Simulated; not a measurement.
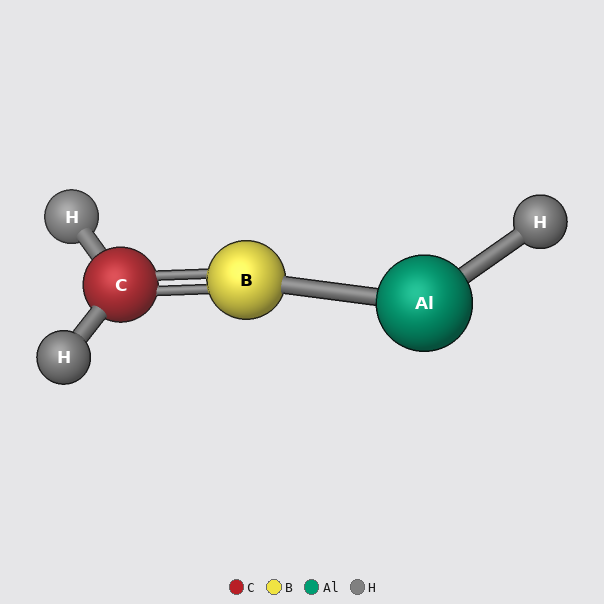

State: neutral, doublet. The geometry was computed by an optimisation with PBE0-D4/def2-TZVP. No frequency run is at hand to confirm it as a minimum. Level of theory: UKS PBE-D4/def2-TZVPP.

What does the calculation give?

The species is CH3AlB (`C=[B][AlH]`).
- ⟨S²⟩ of the determinant: 0.758

The PBE-D4/def2-TZVPP run behind this (6 atoms in its input) needed 2.3 s of wall time on 2 threads of Arm Neoverse V2. The host was shared, and the program was a development build.
